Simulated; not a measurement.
**CuNiSe2 (NaFeO2 type): one cell, many starting occupations (series 2)**

DFT+U has many self-consistent solutions. How far apart do the states of CuNiSe2 (NaFeO2 type) lie when only the starting occupations change? Cell and atoms stay fixed. This structure was made by substitution into a known type, so it needn't be the compound's stable form.

Program: an electronic-structure code. Level of theory: DFT LDA+U (U = 4 eV, J = 0.5 eV on Cu d, Ni d), plane waves, PAW. These are calculated values, not measurements.

3 further runs of the same task are left out: 3 that didn't finish. Runs told in other sessions of the task aren't counted.

### 1 The starting structure

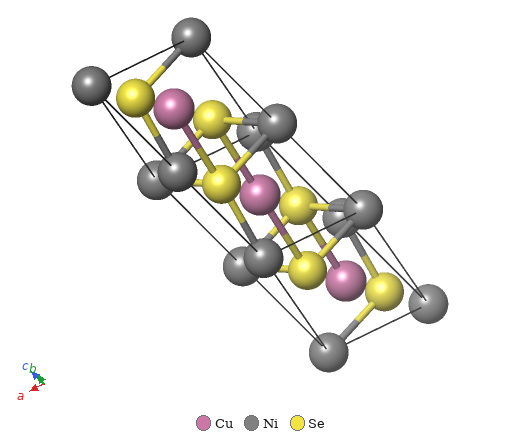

The starting structure, seen slightly off an axis (copper pink, nickel grey, selenium yellow). Atoms on the faces are drawn again on the opposite ones.

Structure file:

```cif
data_structure
_symmetry_space_group_name_H-M 'P 1'
_symmetry_Int_Tables_number 1
_cell_length_a 7.0269
_cell_length_b 13.5610
_cell_length_c 14.0538
_cell_angle_alpha 15.218
_cell_angle_beta 30.436
_cell_angle_gamma 26.680
_cell_volume 157.84
loop_
_atom_site_label
_atom_site_type_symbol
_atom_site_fract_x
_atom_site_fract_y
_atom_site_fract_z
_atom_site_occupancy
Cu1 Cu 0.50000 0.50000 0.00000 1
Ni1 Ni 0.00000 0.00000 0.00000 1
Se1 Se 0.26670 0.26670 0.00000 1
Se2 Se 0.73330 0.73330 0.00000 1
Cu2 Cu 0.50000 0.50000 0.50000 1
Ni2 Ni 0.00000 0.00000 0.50000 1
Se3 Se 0.26670 0.26670 0.50000 1
Se4 Se 0.73330 0.73330 0.50000 1
```

Magnetic order typed: antiferromagnetic, doubled cell 0 1/2 1/2.

The runs: random orbitals: drawn by pairs, first filling; from atoms, default search; random orbitals: single harmonics, second filling; random orbitals: fully mixed, first filling.

An earlier series on this cell reached its lowest free state from «natural orbitals of the symmetric run, filled by rank», perhaps among other starts.

### 2 Random orbitals: drawn by pairs, first filling

The input, input.yaml:

```yaml
crystal:
  lattice:
    - [1.84452658, 1.06493792, 6.69633536]
    - [-1.84452658, -1.06493792, 13.39267072]
    - [0.0, -4.25975168, 13.39267072]
  atoms:
    - { symbol: Cu, position: [0.5, 0.5, 0.0], spin: 1.0 }
    - { symbol: Ni, position: [0.0, 0.0, 0.0], spin: 2.0 }
    - { symbol: Se, position: [0.2667, 0.2667, 0.0] }
    - { symbol: Se, position: [0.7333, 0.7333, 0.0] }
    - { symbol: Cu, position: [0.5, 0.5, 0.5], spin: -1.0 }
    - { symbol: Ni, position: [0.0, 0.0, 0.5], spin: -2.0 }
    - { symbol: Se, position: [0.2667, 0.2667, 0.5] }
    - { symbol: Se, position: [0.7333, 0.7333, 0.5] }
basis:
  ecutwfc: 420
  ecutrho_ratio: 4
kpoints:
  mp_grid: { grid: [6, 6, 6] }
hamiltonian:
  xc: lda
  hubbard:
    sites:
      - { site: 0, l: d, u: 4.0, j: 0.5, starting_ns: [{ spin: up, occupation_matrix: s0up }, { spin: down, occupation_matrix: s0down }] }
      - { site: 1, l: d, u: 4.0, j: 0.5, starting_ns: [{ spin: up, occupation_matrix: s1up }, { spin: down, occupation_matrix: s1down }] }
      - { site: 4, l: d, u: 4.0, j: 0.5, starting_ns: [{ spin: up, occupation_matrix: s4up }, { spin: down, occupation_matrix: s4down }] }
      - { site: 5, l: d, u: 4.0, j: 0.5, starting_ns: [{ spin: up, occupation_matrix: s5up }, { spin: down, occupation_matrix: s5down }] }
    occupation_matrices:
      s0up:
        matrix:
          - [0.97, 0.0, 0.0, 0.0, 0.0]
          - [0.0, 0.97, 0.0, 0.0, 0.0]
          - [0.0, 0.0, 0.97, 0.0, 0.0]
          - [0.0, 0.0, 0.0, 0.97, 0.0]
          - [0.0, 0.0, 0.0, 0.0, 0.97]
      s0down:
        matrix:
          - [0.97, 0.0, 0.0, 0.0, 0.0]
          - [0.0, 0.97, 0.0, 0.0, 0.0]
          - [0.0, 0.0, 0.97, 0.0, 0.0]
          - [0.0, 0.0, 0.0, 0.97, 0.0]
          - [0.0, 0.0, 0.0, 0.0, 0.02]
      s1up:
        matrix:
          - [0.97, 0.0, 0.0, 0.0, 0.0]
          - [0.0, 0.97, 0.0, 0.0, 0.0]
          - [0.0, 0.0, 0.97, 0.0, 0.0]
          - [0.0, 0.0, 0.0, 0.97, 0.0]
          - [0.0, 0.0, 0.0, 0.0, 0.97]
      s1down:
        matrix:
          - [0.97, 0.0, 0.0, 0.0, 0.0]
          - [0.0, 0.97, 0.0, 0.0, 0.0]
          - [0.0, 0.0, 0.02, 0.0, 0.0]
          - [0.0, 0.0, 0.0, 0.97, 0.0]
          - [0.0, 0.0, 0.0, 0.0, 0.02]
      s4up:
        matrix:
          - [0.97, 0.0, 0.0, 0.0, 0.0]
          - [0.0, 0.97, 0.0, 0.0, 0.0]
          - [0.0, 0.0, 0.02, 0.0, 0.0]
          - [0.0, 0.0, 0.0, 0.97, 0.0]
          - [0.0, 0.0, 0.0, 0.0, 0.97]
      s4down:
        matrix:
          - [0.97, 0.0, 0.0, 0.0, 0.0]
          - [0.0, 0.97, 0.0, 0.0, 0.0]
          - [0.0, 0.0, 0.97, 0.0, 0.0]
          - [0.0, 0.0, 0.0, 0.97, 0.0]
          - [0.0, 0.0, 0.0, 0.0, 0.97]
      s5up:
        matrix:
          - [0.97, 0.0, 0.0, 0.0, 0.0]
          - [0.0, 0.73413, 0.0, -0.41042, 0.0]
          - [0.0, 0.0, 0.73413, 0.0, 0.41042]
          - [0.0, -0.41042, 0.0, 0.25587, 0.0]
          - [0.0, 0.0, 0.41042, 0.0, 0.25587]
      s5down:
        matrix:
          - [0.97, 0.0, 0.0, 0.0, 0.0]
          - [0.0, 0.97, 0.0, 0.0, 0.0]
          - [0.0, 0.0, 0.97, 0.0, 0.0]
          - [0.0, 0.0, 0.0, 0.97, 0.0]
          - [0.0, 0.0, 0.0, 0.0, 0.97]
    ns_hold: { iters: 12 }
scf:
  occupations: { method: gaussian, width: 0.05 }
  lower_state_search: "off"
  max_iter: 150
output:
  forces: true
  stress: true
  eigenvalues: true
  populations: true
  hubbard:
    sites:
      - { site: 0, l: d }
      - { site: 1, l: d }
      - { site: 4, l: d }
      - { site: 5, l: d }
magnetization:
  spin_polarized: true
```

The typed matrices put 0.97 on the chosen orbitals and 0.02 on the others, and are held for 12 cycles.

The run is started by

```console
$ dft run input.yaml --threads 4 --pin off --max-ram 6144MiB --backend cpu --events-out ev --progress --plain --runs-dir out
```

The program printed (excerpt; [...] marks lines left out):

```text
Warning: crystal.symmetry: narrowed to the stabiliser of the occupation matrices — unitary ops 4 → 2, anti-unitary 4 → 0; lowered by the specified shells (site 0, l: d), (site 1, l: d), (site 4, l: d), (site 5, l: d); largest admitted image defect 4.4e-16, smallest excluded 8.2e-1 — at a [...]
Warning: RAYON_NUM_THREADS=4 ignored (pool sized by the plan → 4); use --threads N
Cu: projections on atomic orbitals take those of the free atom [Ne] 3s2 3p6 3d10 4s1, of charge +0.00 (hamiltonian.pseudopotentials.projection_atoms); the dataset's partial waves leave at most 2.0e-6 of an orbital's norm unspanned inside its sphere
Ni: projections on atomic orbitals take those of the free atom [Ne] 3s2 3p6 3d8 4s2, of charge +0.00 (hamiltonian.pseudopotentials.projection_atoms); the dataset's partial waves leave at most 1.6e-6 of an orbital's norm unspanned inside its sphere
Se: projections on atomic orbitals take those of the free atom [Ar] 3d10 4s2 4p4, of charge +0.00 (hamiltonian.pseudopotentials.projection_atoms); the dataset's partial waves leave at most 2.3e-6 of an orbital's norm unspanned inside its sphere
[...]
Pseudopotentials: kind: paw
Pseudopotential: Cu, paw, valence charge 19, recommended cutoff 420 eV (normal), Cu.paw
Pseudopotential: Ni, paw, valence charge 18, recommended cutoff 420 eV (normal), Ni.paw
Pseudopotential: Se, paw, valence charge 16, recommended cutoff 420 eV (normal), Se.paw
Functional definition: SPW92
[...]
Crystal: 8 atoms, lattice volume = 157.844 Å³
Basis set: ecut = 420 eV, 3091 PW (Γ)
Bands: 87, of which v1, the nominal top of the filled ones, is band 69 counted from 1 (68 counted from 0)
Symmetry: 2 space group operations
k-points: 112 of 216
[...]
WARN: hamiltonian.hubbard: on 4 of 8 specified blocks the occupation matrix of this SCF's result fails the test of the specified filling. At site 0 ↓ (sites count from 0 in the list of atoms of the cell that this SCF solves) the least filled combination of the orbitals specified full has [...]
  Ni1 d_3D up     Tr n = 4.7982  λ = 0.908 0.928 0.987 0.987 0.988  [xz 0.47 (Eg 1.00) Eg(1.00)/Ag(1.00) | yz 0.47 (Eg 1.00) Eg(1.00)/Bg(1.00) | 3× z2 0.33 (T2g 1.00) Eg(0.67)/Ag(0.67)]
  Ni1 d_3D dn     Tr n = 3.9247  λ = 0.468 0.509 0.982 0.982 0.983  [yz 0.50 (Eg 1.00) Eg(1.00)/Bg(1.00) | xz 0.50 (Eg 1.00) Eg(1.00)/Ag(1.00) | 3× z2 0.33 (T2g 1.00) Eg(0.67)/Ag(0.67)]
  specified occupation → Ni1 d_3D up: matrix, ‖Δ‖_F = 0.0807, Tr Δ = +0.0518, displaced = 0.0781, d_λ = 0.0807; orbital distance = 0.0000
  specified occupation → Ni1 d_3D dn: matrix, ‖Δ‖_F = 1.1724, Tr Δ = -0.9747, displaced = 1.0657, d_λ = 0.6636; orbital distance = 1.4161
  Cu4 d_3D: site group D3d (-3m); on the run's cell C2h (2/m)
  Cu4 d_3D up     Tr n = 4.9574  λ = 0.982 0.984 0.996 0.998 0.998  [2× xz 0.41 Eg(1.00)/Ag(0.50) | 3× z2 0.33 Eg(0.67)/Ag(0.67)]
  Cu4 d_3D dn     Tr n = 4.9364  λ = 0.972 0.974 0.996 0.998 0.998  [2× xz 0.39 Eg(1.00)/Ag(0.50) | 3× z2 0.33 Eg(0.67)/Ag(0.67)]
  specified occupation → Cu4 d_3D up: matrix, ‖Δ‖_F = 0.9672, Tr Δ = -1.0574, displaced = 0.5287, d_λ = 0.9637; orbital distance = 0.8250
  specified occupation → Cu4 d_3D dn: matrix, ‖Δ‖_F = 0.0469, Tr Δ = -0.0864, displaced = 0.0432, d_λ = 0.0469; orbital distance = 0.0000
  Ni5 d_3D: site group D3d (-3m); on the run's cell C2h (2/m)
  Ni5 d_3D up     Tr n = 3.9247  λ = 0.468 0.509 0.982 0.982 0.983  [yz 0.50 (Eg 1.00) Eg(1.00)/Bg(1.00) | xz 0.50 (Eg 1.00) Eg(1.00)/Ag(1.00) | 3× z2 0.33 (T2g 1.00) Eg(0.67)/Ag(0.67)]
  Ni5 d_3D dn     Tr n = 4.7982  λ = 0.908 0.928 0.987 0.987 0.988  [xz 0.47 (Eg 1.00) Eg(1.00)/Ag(1.00) | yz 0.47 (Eg 1.00) Eg(1.00)/Bg(1.00) | 3× z2 0.33 (T2g 1.00) Eg(0.67)/Ag(0.67)]
  specified occupation → Ni5 d_3D up: matrix, ‖Δ‖_F = 1.2397, Tr Δ = -0.9747, displaced = 1.1488, d_λ = 0.6636; orbital distance = 1.5289
  specified occupation → Ni5 d_3D dn: matrix, ‖Δ‖_F = 0.0807, Tr Δ = +0.0518, displaced = 0.0781, d_λ = 0.0807; orbital distance = 0.0000
  Tr n, λ and their labels are of the run-group-symmetrised matrices; stabiliser: 8 of 16 elements of G0×{1,Θ} (closed), max defect 5.8e-5 at τ = 9.9e-4
```

Run time: 3 min. Hardware: 4 threads of Arm Neoverse V1, shared host; peak memory 2.7 GiB.

End state: no gap, pressure -13.6 GPa, moments in spheres Ni 0.89, -0.89 μB, largest force component 0.26 eV/Å, 2 symmetry operations imposed. The program reports that the typed filling wasn't kept.

The shells' filling, with natural orbitals sorted by occupation:

| shell | channel | electrons | over 0.8 | 0.2 to 0.8 | under 0.2 |
| --- | --- | --- | --- | --- | --- |
| Cu 3d (atom 1) | up | 4.94 | 5 | 0 | 0 |
| Cu 3d (atom 1) | down | 4.96 | 5 | 0 | 0 |
| Ni 3d (atom 2) | up | 4.80 | 5 | 0 | 0 |
| Ni 3d (atom 2) | down | 3.92 | 3 | 2 | 0 |
| Cu 3d (atom 5) | up | 4.96 | 5 | 0 | 0 |
| Cu 3d (atom 5) | down | 4.94 | 5 | 0 | 0 |
| Ni 3d (atom 6) | up | 3.92 | 3 | 2 | 0 |
| Ni 3d (atom 6) | down | 4.80 | 5 | 0 | 0 |

### 3 From atoms, default search

The input, input.yaml:

```yaml
crystal:
  lattice:
    - [1.84452658, 1.06493792, 6.69633536]
    - [-1.84452658, -1.06493792, 13.39267072]
    - [0.0, -4.25975168, 13.39267072]
  atoms:
    - { symbol: Cu, position: [0.5, 0.5, 0.0], spin: 1.0 }
    - { symbol: Ni, position: [0.0, 0.0, 0.0], spin: 2.0 }
    - { symbol: Se, position: [0.2667, 0.2667, 0.0] }
    - { symbol: Se, position: [0.7333, 0.7333, 0.0] }
    - { symbol: Cu, position: [0.5, 0.5, 0.5], spin: -1.0 }
    - { symbol: Ni, position: [0.0, 0.0, 0.5], spin: -2.0 }
    - { symbol: Se, position: [0.2667, 0.2667, 0.5] }
    - { symbol: Se, position: [0.7333, 0.7333, 0.5] }
basis:
  ecutwfc: 420
  ecutrho_ratio: 4
kpoints:
  mp_grid: { grid: [6, 6, 6] }
hamiltonian:
  xc: lda
  hubbard:
    sites:
      - { site: 0, l: d, u: 4.0, j: 0.5 }
      - { site: 1, l: d, u: 4.0, j: 0.5 }
      - { site: 4, l: d, u: 4.0, j: 0.5 }
      - { site: 5, l: d, u: 4.0, j: 0.5 }
scf:
  occupations: { method: gaussian, width: 0.05 }
output:
  forces: true
  stress: true
  eigenvalues: true
  populations: true
  hubbard:
    sites:
      - { site: 0, l: d }
      - { site: 1, l: d }
      - { site: 4, l: d }
      - { site: 5, l: d }
  write_density: true
  write_potential: true
  elf: true
  volumetric_format: npy
magnetization:
  spin_polarized: true
```

The run is started by

```console
$ dft run input.yaml --threads 4 --pin off --max-ram 6144MiB --backend cpu --events-out ev --progress --plain --runs-dir out
```

The program printed (excerpt; [...] marks lines left out):

```text
Warning: RAYON_NUM_THREADS=4 ignored (pool sized by the plan → 4); use --threads N
Cu: projections on atomic orbitals take those of the free atom [Ne] 3s2 3p6 3d10 4s1, of charge +0.00 (hamiltonian.pseudopotentials.projection_atoms); the dataset's partial waves leave at most 2.0e-6 of an orbital's norm unspanned inside its sphere
Ni: projections on atomic orbitals take those of the free atom [Ne] 3s2 3p6 3d8 4s2, of charge +0.00 (hamiltonian.pseudopotentials.projection_atoms); the dataset's partial waves leave at most 1.6e-6 of an orbital's norm unspanned inside its sphere
Se: projections on atomic orbitals take those of the free atom [Ar] 3d10 4s2 4p4, of charge +0.00 (hamiltonian.pseudopotentials.projection_atoms); the dataset's partial waves leave at most 2.3e-6 of an orbital's norm unspanned inside its sphere
[...]
[... 1 set-up line as earlier in the session ...]
[...]
  Ni1 d_3D dn     Tr n = 3.9247  λ = 0.468 0.509 0.982 0.982 0.983  [yz 0.50 (Eg 1.00) Eg(1.00)/Bg(1.00) | xz 0.50 (Eg 1.00) Eg(1.00)/Ag(1.00) | 3× z2 0.33 (T2g 1.00) Eg(0.67)/Ag(0.67)]
  Cu4 d_3D: site group D3d (-3m); on the run's cell C2h (2/m)
  Cu4 d_3D up     Tr n = 4.9574  λ = 0.982 0.984 0.996 0.998 0.998  [2× xz 0.41 Eg(1.00)/Ag(0.50) | 3× z2 0.33 Eg(0.67)/Ag(0.67)]
  Cu4 d_3D dn     Tr n = 4.9364  λ = 0.972 0.974 0.996 0.998 0.998  [2× xz 0.39 Eg(1.00)/Ag(0.50) | 3× z2 0.33 Eg(0.67)/Ag(0.67)]
  Ni5 d_3D: site group D3d (-3m); on the run's cell C2h (2/m)
  Ni5 d_3D up     Tr n = 3.9247  λ = 0.468 0.509 0.982 0.982 0.983  [yz 0.50 (Eg 1.00) Eg(1.00)/Bg(1.00) | xz 0.50 (Eg 1.00) Eg(1.00)/Ag(1.00) | 3× z2 0.33 (T2g 1.00) Eg(0.67)/Ag(0.67)]
  Ni5 d_3D dn     Tr n = 4.7982  λ = 0.908 0.928 0.987 0.987 0.988  [xz 0.47 (Eg 1.00) Eg(1.00)/Ag(1.00) | yz 0.47 (Eg 1.00) Eg(1.00)/Bg(1.00) | 3× z2 0.33 (T2g 1.00) Eg(0.67)/Ag(0.67)]
  Tr n, λ and their labels are of the run-group-symmetrised matrices; stabiliser: 8 of 16 elements of G0×{1,Θ} (closed), max defect 3.2e-15 at τ = 2.0e-3
```

Run time: 59 s. Hardware: 4 threads of Arm Neoverse V1, shared host; peak memory 2.2 GiB.

It ends with no gap, pressure -13.6 GPa, moments in spheres Ni 0.89, -0.89 μB, largest force component 0.26 eV/Å, 4 symmetry operations imposed.

The shells' filling, with natural orbitals sorted by occupation:

| shell | channel | electrons | over 0.8 | 0.2 to 0.8 | under 0.2 |
| --- | --- | --- | --- | --- | --- |
| Cu 3d (atom 1) | up | 4.94 | 5 | 0 | 0 |
| Cu 3d (atom 1) | down | 4.96 | 5 | 0 | 0 |
| Ni 3d (atom 2) | up | 4.80 | 5 | 0 | 0 |
| Ni 3d (atom 2) | down | 3.92 | 3 | 2 | 0 |
| Cu 3d (atom 5) | up | 4.96 | 5 | 0 | 0 |
| Cu 3d (atom 5) | down | 4.94 | 5 | 0 | 0 |
| Ni 3d (atom 6) | up | 3.92 | 3 | 2 | 0 |
| Ni 3d (atom 6) | down | 4.80 | 5 | 0 | 0 |

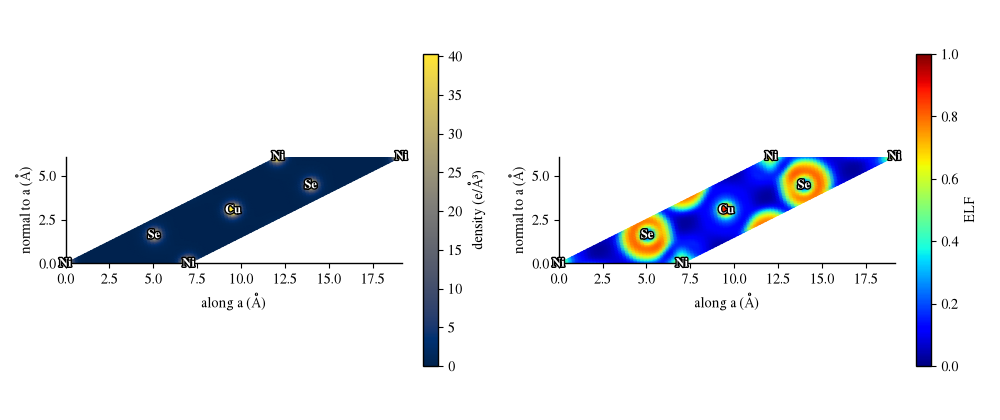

Density (left) and ELF (right) in a lattice plane of the grid's cell (edges 7.03 and 13.56 Å, at 0.000 of the third edge), which holds Cu and Ni and Se. Only atoms in the plane are labelled; the density scale stops at 40.28 e/Å³. Both are smooth fields of the valence electrons: close to the nuclei they are not physical.

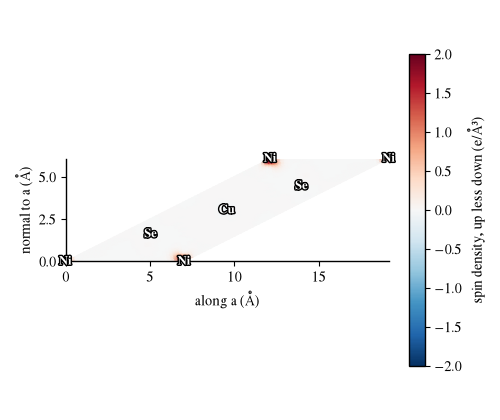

Spin density in a lattice plane of the grid's cell (edges 7.03 and 13.56 Å, at 0.000 of the third edge), which holds Cu and Ni and Se.

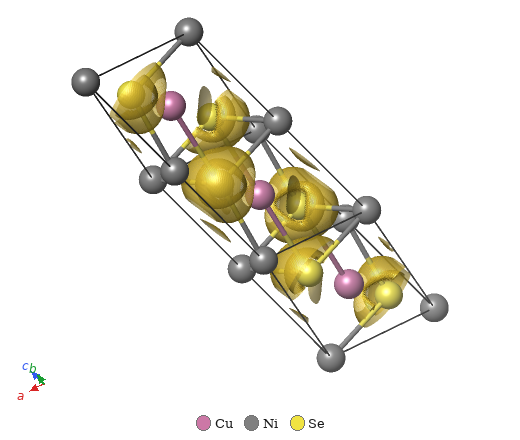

Surface of ELF = 0.75, drawn in one cell.

The highest ELF values outside the cores: 0.82 on the Se–Ni line, 0.8 Å from Se; 0.81 in the shell around Se, 0.8 Å from Se; 0.81 beside Se, off the lines to its neighbours, 0.8 Å from Se.

(Continued in part 2 of 2.)
